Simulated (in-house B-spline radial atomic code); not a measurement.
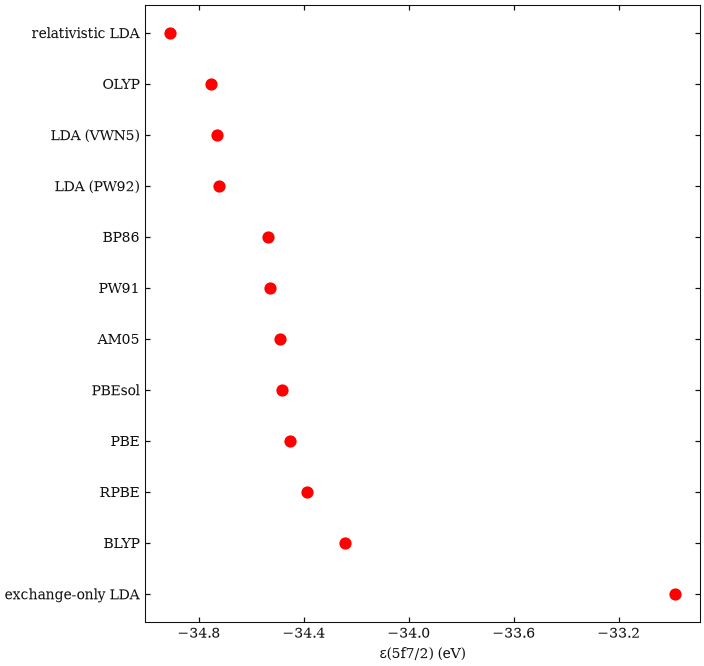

System: the mendelevium ion Md³⁺, configuration [Rn] 5f12 (open shells shared over both j by 2j + 1). All runs are Dirac and spherical, computed with an in-house B-spline radial code. The plot shows the eigenvalue (eV) of the 5f7/2 orbital by 12 methods.

Rank the methods.

Answer. The deepest is relativistic LDA (−34.91) and the shallowest exchange-only LDA (−32.99), a spread of 1.92 eV. In order (eV): relativistic LDA (−34.91), OLYP (−34.75), LDA (VWN5) (−34.73), LDA (PW92) (−34.72), BP86 (−34.54), PW91 (−34.53), AM05 (−34.49), PBEsol (−34.48), PBE (−34.45), RPBE (−34.39), BLYP (−34.24), exchange-only LDA (−32.99).

Time and hardware: 12 timed runs behind this took 2.4 to 2.7 s of wall time each (median 2.5 s), on one thread (processor not recorded).
